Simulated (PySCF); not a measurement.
## Electronic structure of GaO (charge −1) in real space

```yaml
atoms:
  - { symbol: Ga, position_ang: [0.0000, 0.0000, -0.3260] }
  - { symbol: O, position_ang: [0.0000, 0.0000, 1.4050] }
```

Method: PBE0/aug-cc-pVDZ(-PP), non-relativistic Hamiltonian with scalar-relativistic core potentials where named, at a bond length of 1.731 Å in PySCF.

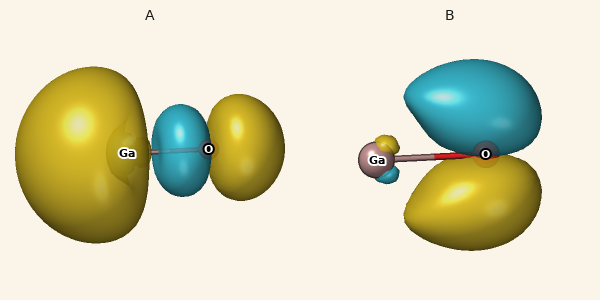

Figure 1. Two frontier orbitals, each drawn at the value that holds 80 % of its norm (yellow and cyan are the two phases), in no order; of a degenerate pair one member is drawn.

Q: Label each orbital by symmetry, say whether it is occupied, and order them by energy.

A: Orbital B: π, occupied, −1.23 eV; mainly on O (85 %).
Orbital A: σ, occupied, −0.60 eV; shared between the atoms (Ga 60 %, O 40 %).

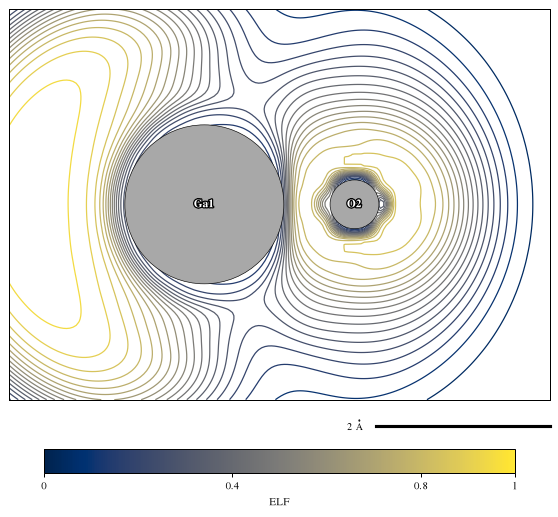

Figure 2. Electron localisation function on a plane that holds the molecular axis. Grey discs cover the atomic cores.

Q: What do the fields say about this system?

A:
- The plane passes through Ga and O nuclei.
- Ga–O (1.73 Å): the ELF peaks at about 0.85 in the valence shell of O, 0.6 Å from its nucleus, and is about 0.15 at the midpoint.
- The ELF also peaks beside O2, away from the bonds: lone-pair regions.

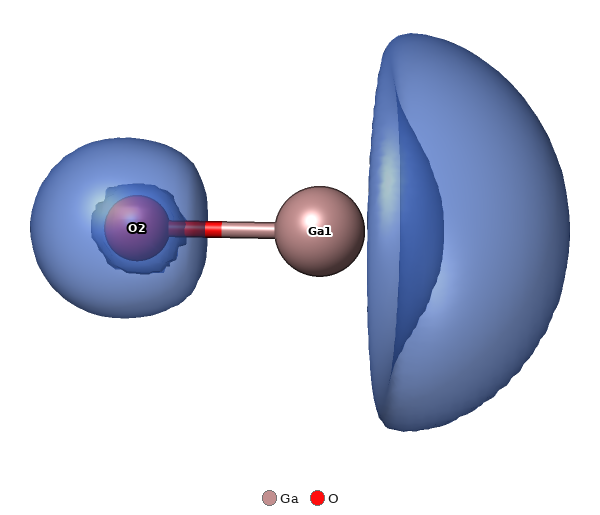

Figure 3. Isosurface of the electron localisation function at 0.75 (blue), seen from one side. Core shells and regions of very low density are left out.

Q: What do the ELF domains correspond to?

A: The surface consists of one lobe on Ga, pointing away from the bonds (lone pairs) and one region wrapped around O (its valence shell).
